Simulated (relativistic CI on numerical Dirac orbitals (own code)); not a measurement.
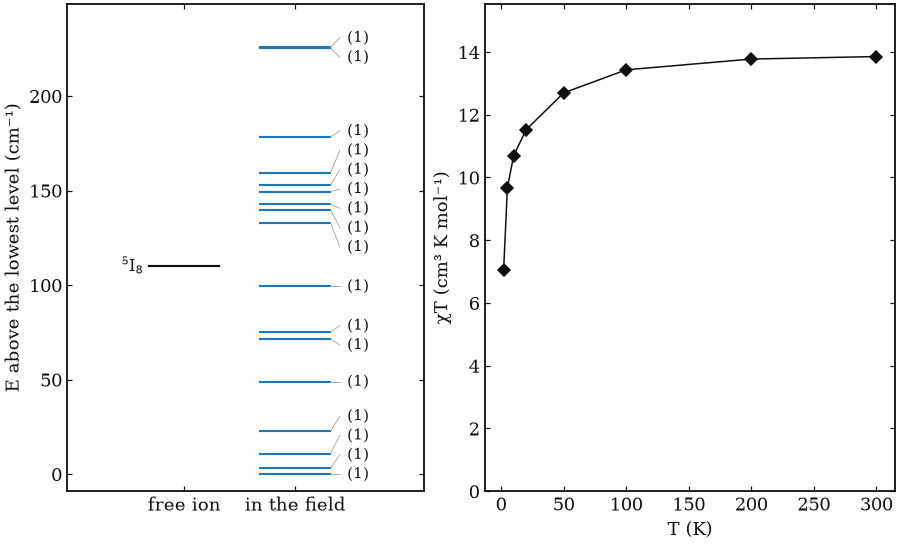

Dy²⁺ (4f¹⁰) in a field of C2v symmetry with B20 = −380, B22 = −100, B40 = −210, B42 = −170, B44 = 0, B60 = 430, B62 = 50, B64 = 290, B66 = 40 cm⁻¹ (Wybourne parameters). Labels give the double-group representation and, in brackets, the degeneracy; the lowest 17 of 1001 levels are drawn. The calculation used Dirac CI, KLI exchange-only orbitals, Breit term, model QED, valence Slater integrals scaled by 0.85 (in-house radial CI code). One open-shell configuration in a parametric field without covalency; powder susceptibility by Van Vleck's formula.

**What does the figure show?**

The free ion's lowest level is ⁵I₈. The ground level is a singlet, with total spin S = 1.95 and J = 8.00 (from expectation values). The next level lies at 3.0 cm⁻¹. The field lowers the ground state by 110 cm⁻¹ against the free ion. χT is 7.06 cm³ K mol⁻¹ at 2 K, 12.7 at 50 K and 13.9 at 300 K, an effective moment of 10.53 μB at room temperature.

Known limits: the configuration is the one typed, which at low charge need not be the free ion's ground configuration.
